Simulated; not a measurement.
# LiMg3H: a trial structure relaxed, part 2 of 3

The task: take a trial cell of LiMg3H to zero force and stress.

DFT PBE, scalar-relativistic, plane waves, PAW.

## 3. Rough relaxation on the coarse mesh

Contents of input.yaml:

```yaml
crystal:
  lattice:
    - [4.42490379, 0.0, 0.0]
    - [-2.2124519, 3.8320791, 0.0]
    - [0.0, 0.0, 5.02427387]
  atoms:
    - { symbol: Li, position: [0.0, 0.0, 0.0] }
    - { symbol: Mg, position: [0.5, 0.0, 0.0] }
    - { symbol: Mg, position: [0.0, 0.5, 0.0] }
    - { symbol: Mg, position: [0.5, 0.5, 0.0] }
    - { symbol: H, position: [0.0, 0.0, 0.5] }
basis:
  ecutwfc: 420
kpoints:
  mp_grid: { grid: [6, 6, 4] }
hamiltonian:
  xc: pbe
scf:
  occupations: { method: gaussian, width: 0.1 }
  lower_state_search: "off"
output:
  forces: true
  stress: true
  eigenvalues: true
relax:
  adjacent_minimum: "off"
  f_tol: 0.04
  max_steps: 70
  cell: { stress_tol: 0.4 }
```

Started as:

```console
$ dft run input.yaml --threads 1 --pin off --max-ram 2048MiB --backend cpu --events-out ev --progress --plain --runs-dir out
```

Log:

```text
Warning: RAYON_NUM_THREADS=1 ignored (pool sized by the plan → 1); use --threads N
Engine: dft, aarch64-unknown-linux-gnu
Pseudopotentials: kind: paw
Pseudopotential: Li, paw, valence charge 3, recommended cutoff 420 eV (normal), Li.paw
Pseudopotential: Mg, paw, valence charge 10, recommended cutoff 420 eV (normal), Mg.paw
Pseudopotential: H, paw, valence charge 1, recommended cutoff 420 eV (normal), H.paw
Functional definition: PBE
  parameter kappa = 0.804
  parameter beta = 0.06672455060314922
  exchange = pbe_x(kappa = kappa, mu = beta*pi^2/3)
  correlation = pbe_c(beta = beta)
Crystal: 5 atoms, lattice volume = 85.195 Å³
Basis set: ecut = 420 eV, 1655 PW (Γ), exchange–correlation on 60×60×72 points (8 copies of the dense FFT grid, shifted against one another)
Bands: 22, of which v1, the nominal top of the filled ones, is band 17 counted from 1 (16 counted from 0)
Symmetry: 24 space group operations
Space group: P6/mmm (ITA 191), of the structure as read, at distance tolerance 4.4e-5 Å
k-points: 21 of 144
Non-local potential: Li, projectors of the file, l = 0: 3, l = 1: 2, l = 2: 1
Non-local potential: Mg, projectors of the file, l = 0: 3, l = 1: 2, l = 2: 1
Non-local potential: H, projectors of the file, l = 0: 2, l = 1: 1
PAW form: soft (Blöchl's): semilocal exchange-correlation on the pseudo side does not see the compensation charge
PAW one-centre angular grid: Li, 110 points (default); XC on 64 Gauss nodes
PAW one-centre angular grid: Mg, 110 points (default); XC on 64 Gauss nodes
PAW one-centre angular grid: H, 110 points (default); XC on 64 Gauss nodes
Initial density: superposition of atomic densities (neutral atoms: chi_scale 0, normalization atom), corrected by the library's trained network
Initial wavefunctions: pseudopotential atomic-orbital guess
Functional: x = pbe(κ = 0.804, μ = 0.2195149727645171), c = pbe(β = 0.06672455060314922)
SCF iter   1: F=—  HF=-5979.316038 eV  |F-HF|=—  |Δ(HF+E_count)|=         —  Δρ=5.85e-3  dr2=5.52e-2  ethr=1.77e-3  ⟨swp⟩=6.2  Hψ=2292  notcnv=0
preconditioner: auto → LDOS  [metal: Δε(μ)=0.073 eV  Ē_g=5.559 eV  σ=0.100 eV  W_gap=0.38  n_scr=20 (ndim 8)  ℏωp=11.4 eV  f_vac=0.102  D(μ)=3.18/eV (n_scr^D=22)  β→1.0]
SCF iter   2: F=—  HF=-5979.304367 eV  |F-HF|=—  |Δ(HF+E_count)|=   1.17e-2  Δρ=1.83e-3  dr2=2.31e-3  ethr=1.62e-4  ⟨swp⟩=2.1  Hψ=792  notcnv=0  defer=8
SCF iter   3: F=—  HF=-5979.306111 eV  |F-HF|=—  |Δ(HF+E_count)|=   1.74e-3  Δρ=5.86e-4  dr2=4.81e-4  ethr=6.79e-6  ⟨swp⟩=2.4  Hψ=777  notcnv=0  defer=8
SCF iter   4: F=—  HF=-5979.306030 eV  |F-HF|=—  |Δ(HF+E_count)|=   8.05e-5  Δρ=1.88e-4  dr2=2.22e-5  ethr=1.42e-6  ⟨swp⟩=2.0  Hψ=796  notcnv=0  defer=8
SCF iter   5: F=—  HF=-5979.306001 eV  |F-HF|=—  |Δ(HF+E_count)|=   2.94e-5  Δρ=4.23e-5  dr2=1.59e-6  ethr=6.52e-8  ⟨swp⟩=2.0  Hψ=807  notcnv=0  defer=8
SCF iter   6: F=—  HF=-5979.306002 eV  |F-HF|=—  |Δ(HF+E_count)|=   7.92e-7  Δρ=1.16e-5  dr2=1.04e-7  ethr=4.68e-9  ⟨swp⟩=2.0  Hψ=536  notcnv=0  defer=8
SCF iter   7: F=-5979.306002 eV  HF=-5979.306002 eV  |F-HF|=4.99e-9  |Δ(HF+E_count)|=   7.24e-8  Δρ=3.85e-6  dr2=1.62e-8  ethr=2.94e-10  ⟨swp⟩=6.3  Hψ=1772  notcnv=0
SCF 1 converged in 7 iterations: F = -5979.306002 eV  dr2 = 1.62e-8
relax step   1: F+E_penalty+E_count = -5979.30600188 eV  Δ(F+E_penalty+E_count) = +0.000e0 eV  max|allowed force component| = 1.052e-29 eV/Å  Δτ_max = 0.0000 Å  P = +43.061 GPa  Ω = 85.195 Å³  (7 SCF iters, dr2 threshold 1.00e-7 eV, accepted)
Crystal: 5 atoms, lattice volume = 92.645 Å³
Basis set: ecut = 420 eV, 1859 PW (Γ), exchange–correlation on 60×60×72 points (8 copies of the dense FFT grid, shifted against one another)
Initial density: handed on by an earlier stage of this run
Initial wavefunctions: those handed on with the density
iter 1 solved again at ethr=2.22e-4 eV; its pass at ethr=3.10e-3 eV (dr2=7.55e-2 eV) is discarded
SCF iter   1: F=—  HF=-5982.456269 eV  |F-HF|=—  |Δ(HF+E_count)|=         —  Δρ=6.18e-3  dr2=7.59e-2  ethr=2.22e-4  ⟨swp⟩=1.0  Hψ=2497  notcnv=0
preconditioner: auto → LDOS  [metal: Δε(μ)=0.045 eV  Ē_g=5.407 eV  σ=0.100 eV  W_gap=0.25  n_scr=20 (ndim 8)  ℏωp=10.9 eV  f_vac=0.113  D(μ)=4.07/eV (n_scr^D=28)  β→1.0]
SCF iter   2: F=—  HF=-5982.436638 eV  |F-HF|=—  |Δ(HF+E_count)|=   1.96e-2  Δρ=3.01e-3  dr2=1.61e-2  ethr=2.22e-4  ⟨swp⟩=1.9  Hψ=501  notcnv=0
SCF iter   3: F=—  HF=-5982.435595 eV  |F-HF|=—  |Δ(HF+E_count)|=   1.04e-3  Δρ=9.83e-4  dr2=1.52e-3  ethr=4.74e-5  ⟨swp⟩=2.0  Hψ=498  notcnv=0
SCF iter   4: F=—  HF=-5982.435486 eV  |F-HF|=—  |Δ(HF+E_count)|=   1.09e-4  Δρ=2.81e-4  dr2=3.84e-5  ethr=4.48e-6  ⟨swp⟩=2.1  Hψ=568  notcnv=0
SCF iter   5: F=—  HF=-5982.435408 eV  |F-HF|=—  |Δ(HF+E_count)|=   7.85e-5  Δρ=9.78e-5  dr2=5.48e-6  ethr=1.13e-7  ⟨swp⟩=2.0  Hψ=815  notcnv=0
SCF iter   6: F=—  HF=-5982.435411 eV  |F-HF|=—  |Δ(HF+E_count)|=   3.74e-6  Δρ=2.28e-5  dr2=5.17e-7  ethr=1.61e-8  ⟨swp⟩=3.0  Hψ=854  notcnv=0
SCF iter   7: F=-5982.435412 eV  HF=-5982.435412 eV  |F-HF|=1.88e-8  |Δ(HF+E_count)|=   1.95e-7  Δρ=6.46e-6  dr2=6.24e-8  ethr=1.47e-9  ⟨swp⟩=5.6  Hψ=1794  notcnv=0
SCF 2 converged in 7 iterations: F = -5982.435412 eV  dr2 = 6.24e-8
relax step   2: F+E_penalty+E_count = -5982.43541150 eV  Δ(F+E_penalty+E_count) = -3.129e0 eV  max|allowed force component| = 1.010e-29 eV/Å  Δτ_max = 0.0000 Å  P = +30.230 GPa  Ω = 92.645 Å³  energy of the carried Pulay correction = -1.032e-3 eV  (7 SCF iters, dr2 threshold 5.00e-7 eV, accepted)
Crystal: 5 atoms, lattice volume = 100.277 Å³
Basis set: ecut = 420 eV, 1967 PW (Γ), exchange–correlation on 60×60×72 points (8 copies of the dense FFT grid, shifted against one another)
iter 1 solved again at ethr=1.65e-4 eV; its pass at ethr=3.10e-3 eV (dr2=5.62e-2 eV) is discarded
SCF iter   1: F=—  HF=-5984.811548 eV  |F-HF|=—  |Δ(HF+E_count)|=         —  Δρ=4.99e-3  dr2=5.67e-2  ethr=1.65e-4  ⟨swp⟩=2.0  Hψ=2546  notcnv=0
preconditioner: auto → LDOS  [metal: Δε(μ)=0.029 eV  Ē_g=5.205 eV  σ=0.100 eV  W_gap=0.16  n_scr=20 (ndim 8)  ℏωp=10.5 eV  f_vac=0.100  D(μ)=4.32/eV (n_scr^D=28)  β→1.0]
SCF iter   2: F=—  HF=-5984.793954 eV  |F-HF|=—  |Δ(HF+E_count)|=   1.76e-2  Δρ=2.10e-3  dr2=7.79e-3  ethr=1.65e-4  ⟨swp⟩=1.9  Hψ=508  notcnv=0
SCF iter   3: F=—  HF=-5984.794700 eV  |F-HF|=—  |Δ(HF+E_count)|=   7.45e-4  Δρ=6.21e-4  dr2=6.67e-4  ethr=2.29e-5  ⟨swp⟩=2.0  Hψ=523  notcnv=0
SCF iter   4: F=—  HF=-5984.794705 eV  |F-HF|=—  |Δ(HF+E_count)|=   5.35e-6  Δρ=2.44e-4  dr2=4.94e-5  ethr=1.96e-6  ⟨swp⟩=3.0  Hψ=780  notcnv=0
SCF iter   5: F=—  HF=-5984.794681 eV  |F-HF|=—  |Δ(HF+E_count)|=   2.38e-5  Δρ=1.07e-4  dr2=1.23e-5  ethr=1.45e-7  ⟨swp⟩=2.0  Hψ=815  notcnv=0
SCF iter   6: F=-5984.794680 eV  HF=-5984.794680 eV  |F-HF|=3.74e-10  |Δ(HF+E_count)|=   9.35e-7  Δρ=1.51e-5  dr2=4.17e-7  ethr=1.47e-9  ⟨swp⟩=4.7  Hψ=2371  notcnv=0
SCF 3 converged in 6 iterations: F = -5984.794680 eV  dr2 = 4.17e-7
relax step   3: F+E_penalty+E_count = -5984.79468009 eV  Δ(F+E_penalty+E_count) = -2.359e0 eV  max|allowed force component| = 2.577e-29 eV/Å  Δτ_max = 0.0000 Å  P = +20.588 GPa  Ω = 100.277 Å³  energy of the carried Pulay correction = -1.998e-3 eV  (6 SCF iters, dr2 threshold 5.00e-7 eV, accepted)
[... from here on, the SCF cycles and remarks between the steps are left out ...]
relax step   4: F+E_penalty+E_count = -5986.49897488 eV  Δ(F+E_penalty+E_count) = -1.704e0 eV  max|allowed force component| = 4.281e-29 eV/Å  Δτ_max = 0.0000 Å  P = +13.441 GPa  Ω = 107.362 Å³  energy of the carried Pulay correction = -2.816e-3 eV  (6 SCF iters, dr2 threshold 5.00e-7 eV, accepted)
relax step   5: F+E_penalty+E_count = -5987.70646360 eV  Δ(F+E_penalty+E_count) = -1.207e0 eV  max|allowed force component| = 2.442e-29 eV/Å  Δτ_max = 0.0000 Å  P = +7.948 GPa  Ω = 113.383 Å³  energy of the carried Pulay correction = -3.447e-3 eV  (6 SCF iters, dr2 threshold 5.00e-7 eV, accepted)
relax step   6: F+E_penalty+E_count = -5988.57917794 eV  Δ(F+E_penalty+E_count) = -8.727e-1 eV  max|allowed force component| = 5.914e-30 eV/Å  Δτ_max = 0.0000 Å  P = +3.581 GPa  Ω = 116.653 Å³  energy of the carried Pulay correction = -3.730e-3 eV  (7 SCF iters, dr2 threshold 5.00e-7 eV, accepted)
relax step   7: F+E_penalty+E_count = -5989.01920123 eV  Δ(F+E_penalty+E_count) = -4.400e-1 eV  max|allowed force component| = 6.738e-30 eV/Å  Δτ_max = 0.0000 Å  P = +1.421 GPa  Ω = 115.474 Å³  energy of the carried Pulay correction = -3.545e-3 eV  (6 SCF iters, dr2 threshold 5.00e-7 eV, accepted)
relax step   8: F+E_penalty+E_count = -5989.34600362 eV  Δ(F+E_penalty+E_count) = -3.268e-1 eV  max|allowed force component| = 5.756e-29 eV/Å  Δτ_max = 0.0000 Å  P = +0.196 GPa  Ω = 111.859 Å³  energy of the carried Pulay correction = -3.098e-3 eV  (6 SCF iters, dr2 threshold 5.00e-7 eV, accepted)
relax step   9: F+E_penalty+E_count = -5989.62923142 eV  Δ(F+E_penalty+E_count) = -2.832e-1 eV  max|allowed force component| = 1.217e-29 eV/Å  Δτ_max = 0.0000 Å  P = -0.318 GPa  Ω = 106.834 Å³  energy of the carried Pulay correction = -2.477e-3 eV  (7 SCF iters, dr2 threshold 5.00e-7 eV, accepted)
relax step  10: F+E_penalty+E_count = -5989.88850412 eV  Δ(F+E_penalty+E_count) = -2.593e-1 eV  max|allowed force component| = 6.758e-30 eV/Å  Δτ_max = 0.0000 Å  P = -0.422 GPa  Ω = 101.168 Å³  energy of the carried Pulay correction = -1.750e-3 eV  (7 SCF iters, dr2 threshold 5.00e-7 eV, accepted)
relax step  11: F+E_penalty+E_count = -5990.04839558 eV  Δ(F+E_penalty+E_count) = -1.599e-1 eV  max|allowed force component| = 1.012e-29 eV/Å  Δτ_max = 0.0000 Å  P = +0.381 GPa  Ω = 95.182 Å³  energy of the carried Pulay correction = -9.382e-4 eV  (6 SCF iters, dr2 threshold 5.00e-7 eV, accepted)
relax step  12: F+E_penalty+E_count = -5990.05043253 eV  Δ(F+E_penalty+E_count) = -2.037e-3 eV  max|allowed force component| = 2.635e-29 eV/Å  Δτ_max = 0.0000 Å  P = +0.497 GPa  Ω = 94.309 Å³  energy of the carried Pulay correction = -8.134e-4 eV  (5 SCF iters, dr2 threshold 5.00e-7 eV, accepted)
relax step  13: F+E_penalty+E_count = -5990.05202707 eV  Δ(F+E_penalty+E_count) = -1.595e-3 eV  max|allowed force component| = 5.380e-29 eV/Å  Δτ_max = 0.0000 Å  P = -0.143 GPa  Ω = 95.652 Å³  energy of the carried Pulay correction = -9.917e-4 eV  (4 SCF iters, dr2 threshold 5.00e-7 eV, accepted)
relax step  14: F+E_penalty+E_count = -5990.35583573 eV  Δ(F+E_penalty+E_count) = -3.038e-1 eV  max|allowed force component| = 4.660e-29 eV/Å  Δτ_max = 0.0000 Å  P = +3.216 GPa  Ω = 95.652 Å³  stress off target by 4.74e0 GPa  SCF on the basis re-selected at this cell (its energy is not comparable with the rows above)  (7 SCF iters)
relax step  15: F+E_penalty+E_count = -5990.48091705 eV  Δ(F+E_penalty+E_count) = -1.251e-1 eV  max|allowed force component| = 1.348e-29 eV/Å  Δτ_max = 0.0000 Å  P = +1.163 GPa  Ω = 102.706 Å³  energy of the carried Pulay correction = -1.225e-3 eV  (5 SCF iters, dr2 threshold 5.00e-7 eV, accepted)
relax step  16: F+E_penalty+E_count = -5990.49949896 eV  Δ(F+E_penalty+E_count) = -1.858e-2 eV  max|allowed force component| = 6.778e-30 eV/Å  Δτ_max = 0.0000 Å  P = -0.501 GPa  Ω = 111.333 Å³  energy of the carried Pulay correction = -3.452e-3 eV  (7 SCF iters, dr2 threshold 5.00e-7 eV, accepted)
relax step  17: F+E_penalty+E_count = -5990.50458697 eV  Δ(F+E_penalty+E_count) = -5.088e-3 eV  max|allowed force component| = 3.032e-29 eV/Å  Δτ_max = 0.0000 Å  P = -0.040 GPa  Ω = 108.798 Å³  energy of the carried Pulay correction = -2.713e-3 eV  (5 SCF iters, dr2 threshold 5.00e-7 eV, accepted)
Basis set: ecut = 420 eV, 2099 PW (Γ), exchange–correlation on 90×90×48 points (8 copies of the dense FFT grid, shifted against one another)
iter 1 solved again at ethr=3.16e-8 eV; its pass at ethr=3.10e-3 eV (dr2=1.08e-5 eV) is discarded
SCF iter   1: F=—  HF=-5990.506699 eV  |F-HF|=—  |Δ(HF+E_count)|=         —  Δρ=2.82e-4  dr2=6.02e-6  ethr=3.16e-8  ⟨swp⟩=3.3  Hψ=3472  notcnv=0
preconditioner: auto → none  [insulator: Δε(μ)=0.112 eV  Ē_g=4.918 eV  σ=0.100 eV  W_gap=0.56  n_scr=14 (ndim 8)  ℏωp=10.1 eV  f_vac=0.000  D(μ)=0.72/eV (n_scr^D=0)  ε∞_Penn≈5.2]
SCF iter   2: F=—  HF=-5990.507088 eV  |F-HF|=—  |Δ(HF+E_count)|=   3.90e-4  Δρ=1.38e-4  dr2=1.23e-6  ethr=1.77e-8  ⟨swp⟩=2.0  Hψ=754  notcnv=0
SCF iter   3: F=—  HF=-5990.507214 eV  |F-HF|=—  |Δ(HF+E_count)|=   1.26e-4  Δρ=5.24e-5  dr2=4.04e-7  ethr=3.62e-9  ⟨swp⟩=2.0  Hψ=765  notcnv=0
SCF iter   4: F=—  HF=-5990.507233 eV  |F-HF|=—  |Δ(HF+E_count)|=   1.86e-5  Δρ=7.06e-6  dr2=1.47e-8  ethr=1.19e-9  ⟨swp⟩=2.0  Hψ=758  notcnv=0
SCF iter   5: F=-5990.507233 eV  HF=-5990.507233 eV  |F-HF|=1.95e-9  |Δ(HF+E_count)|=   2.75e-7  Δρ=7.85e-7  dr2=2.60e-10  ethr=9.41e-12  ⟨swp⟩=4.5  Hψ=1461  notcnv=0
SCF 18 converged in 5 iterations: F = -5990.507233 eV  dr2 = 2.60e-10
relax step  18: F+E_penalty+E_count = -5990.50723307 eV  Δ(F+E_penalty+E_count) = -2.646e-3 eV  max|allowed force component| = 2.685e-29 eV/Å  Δτ_max = 0.0000 Å  P = -0.043 GPa  Ω = 108.798 Å³  stress off target by 4.98e-2 GPa  SCF on the basis re-selected at this cell (its energy is not comparable with the rows above)  (5 SCF iters)
basis re-selected at this cell: Δ(F+E_penalty+E_count) = -2.646e-3 eV, ΔP = -0.003 GPa vs the last step (what re-selecting the basis moved, of the pressure what is left beyond the Pulay correction that the steps carried, after the strain that the cell walked since its last selection, with what the two solves' SCF thresholds leave and, on support functions, any second-order correction that the steps lacked; it is no measure of the basis error at this ecutwfc). The dense FFT grid was sized anew with the basis: this SCF ran on 45×45×24 points, the steps before it on 40×40×24, so part of this shift can come from that change (see relax.cell in the input reference). This SCF's stress stands 4.98e-2 GPa from its target on what of the cell is left free (relax.cell.stress_tol is 4.00e-1 GPa) and its largest allowed force component is 2.68e-29 eV/Å (relax.f_tol is 4.00e-2 eV/Å): within both
SCF converged after 5 iterations
Free energy (F): -5990.507233 eV
Harris-Foulkes:  -5990.507233 eV  (|F-HF|=1.95e-9)
Internal energy: -5990.503605 eV  (E = F + TS)
E sigma→0 (E₀):  -5990.505419 eV
Entropy (-TS):   -0.003628 eV (-0.726 meV/atom)
Fermi energy:    3.191383 eV
--- Per-component energies (eV) ---
  E_band       = -1233.420697
  E_kinetic    = 257.266592
  E_local      = -5464.963225  (includes V_loc(G=0)·N_el)
  E_nonlocal   = 257.166070
  E_hartree    = 1975.243895
  E_xc         = -102.500416
  E_vxc        = -132.154463  (∫ρ·V_xc dr)
  E_paw        = -900.596938  (= ΣΔE_a)
  E_vpaw       = -101.222372  (= ΣTr[D̂ρ^β])
  E_aug_tail   = -0.001158  (compensation charges beyond the density's cutoff)
  E_ewald      = -2012.118426
  E_smearing   = -0.003628  (= −TS)
  E_closure    = -0.000000  (closes the sum)
  Σ components = -5990.507233   (vs F -5990.507233, Δ=0.00e0)
--- Forces (eV/Å), atoms counted from 1 ---
  atom   1  Li     0.00000000    -0.00000000     0.00000000
  atom   2  Mg     0.00000000     0.00000000     0.00000000
  atom   3  Mg     0.00000000     0.00000000     0.00000000
  atom   4  Mg     0.00000000    -0.00000000     0.00000000
  atom   5  H      0.00000000    -0.00000000     0.00000000
  max |Σ_I F_I| component: 3.81e-29 eV/Å
--- Stress (GPa, compression-positive) ---
       -0.040009      -0.000000       0.000000
       -0.000000      -0.040009       0.000000
        0.000000       0.000000      -0.049843
  P = ⅓ Tr σ = -0.0433 GPa (-0.433 kbar)
--- Band table (eV; the first three rows and the last of 21) ---
  k-point 0: bands = ["-73.0415", "-73.0396", "-73.0396", "-42.4005", "-39.8212", "-39.8212", "-39.8103", "-39.7970", "-39.7892", "-39.7868", "-39.7868", "-39.7718", "-39.7718", "-2.6386", "1.1909", "1.9199", "2.4380", "2.4380", "2.5421", "2.5421", "9.1078", "10.8003"]
  k-point 1: bands = ["-73.0411", "-73.0392", "-73.0392", "-42.3974", "-39.8205", "-39.8205", "-39.8098", "-39.7966", "-39.7962", "-39.7939", "-39.7939", "-39.7713", "-39.7713", "-1.8422", "1.1809", "2.7246", "3.3344", "3.3344", "3.3618", "3.3618", "5.4810", "8.5760"]
  k-point 2: bands = ["-73.0407", "-73.0388", "-73.0388", "-42.3944", "-39.8199", "-39.8199", "-39.8092", "-39.8039", "-39.8010", "-39.8010", "-39.7955", "-39.7707", "-39.7707", "-0.2309", "0.8019", "2.7758", "4.4672", "5.1201", "5.1201", "5.7051", "5.7051", "6.1837"]
  k-point 20: bands = ["-73.0398", "-73.0398", "-73.0388", "-42.3944", "-39.8189", "-39.8144", "-39.8144", "-39.8024", "-39.8024", "-39.8010", "-39.7832", "-39.7832", "-39.7717", "0.0457", "2.0338", "2.0338", "2.8896", "2.8896", "3.4422", "5.6479", "6.4573", "6.4573"]
--- Relaxed structure (16 steps of the walk, 16 accepted, 2 SCFs on fresh bases) ---
  F+E_penalty+E_count = -5990.50723307 eV   max|allowed force component| = 2.685e-29 eV/Å   (the final SCF, on the basis selected at the relaxed cell)
  cell:  # Å, volume = 108.7982 Å³
    - [6.247572409586545, 4.075837407148184e-9, 0.0]
    - [-3.1237862083230508, 5.410556416646787, 0.0]
    - [0.0, 0.0, 3.2186119278636616]
  atoms:
    - { symbol: Li, position: [-8.669912492880323e-35, -2.8638278957722666e-36, 0.0] }
    - { symbol: Mg, position: [0.49999999999999994, 5.169878828456423e-26, 0.0] }
    - { symbol: Mg, position: [0.0, 0.5, 0.0] }
    - { symbol: Mg, position: [0.5, 0.5, 0.0] }
    - { symbol: H, position: [-5.045255538391789e-35, -5.728964722919217e-35, 0.5] }
```

Run time: 42 s. Hardware: 1 thread of Arm Neoverse V2, shared host; peak memory 0.37 GiB.

Step by step:

```
step  E - E(step 1) (eV/cell)  largest force component (eV/Å)  pressure (GPa)  volume (Å³)
   1                   0.0000                          0.0000           43.06        85.19
   2                  -3.1294                          0.0000           30.23        92.64
   3                  -5.4887                          0.0000           20.59       100.28
   4                  -7.1930                          0.0000           13.44       107.36
   5                  -8.4005                          0.0000            7.95       113.38
   6                  -9.2732                          0.0000            3.58       116.65
   7                  -9.7132                          0.0000            1.42       115.47
   8                 -10.0400                          0.0000            0.20       111.86
   9                 -10.3232                          0.0000           -0.32       106.83
  10                 -10.5825                          0.0000           -0.42       101.17
  11                 -10.7424                          0.0000            0.38        95.18
  12                 -10.7444                          0.0000            0.50        94.31
  13                 -10.7460                          0.0000           -0.14        95.65
  14                 -11.0498                          0.0000            3.22        95.65
  15                 -11.1749                          0.0000            1.16       102.71
  16                 -11.1935                          0.0000           -0.50       111.33
  17                 -11.1986                          0.0000           -0.04       108.80
  18                 -11.2012                          0.0000           -0.04       108.80
```

Step 1 is the start. Steps 14, 18 each repeat the geometry before them on a plane-wave basis chosen anew, so the energy can jump there without any move.

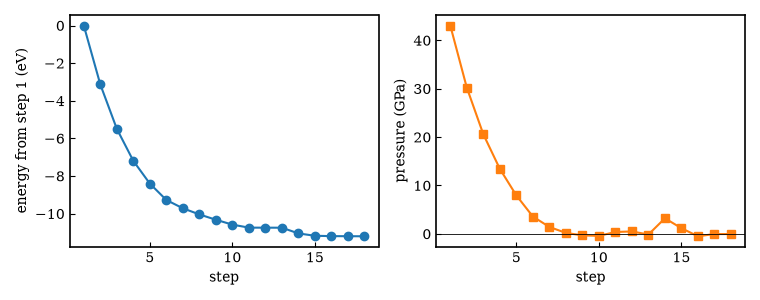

Energy and pressure along the relaxation.

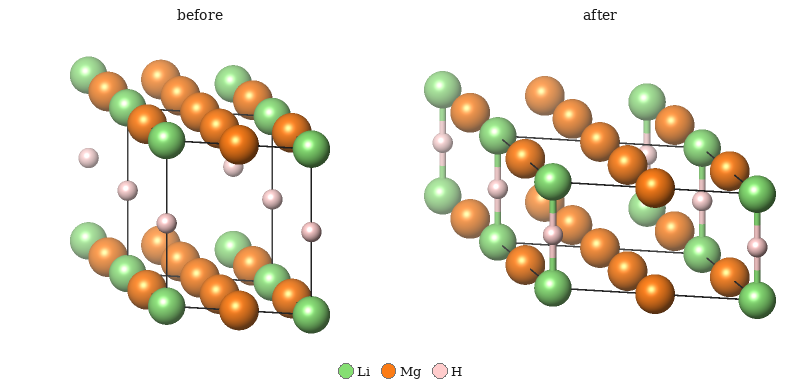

Before and after, at one scale.

|  | before | after | change |
| --- | --- | --- | --- |
| a (Å) | 4.425 | 6.248 | +41.2 % |
| b (Å) | 4.425 | 6.248 | +41.2 % |
| c (Å) | 5.024 | 3.219 | -35.9 % |
| volume (Å³/atom) | 17.04 | 21.76 | +27.7 % |
| shortest distance (Å) | 2.212 | 1.609 | -27.3 % |
| space group (0.01 Å) | P6/mmm | P6/mmm | same |

Forces and stress were held to the start's 24 operations: a distortion of lower symmetry was not tested.

[end of part 2 of 3]
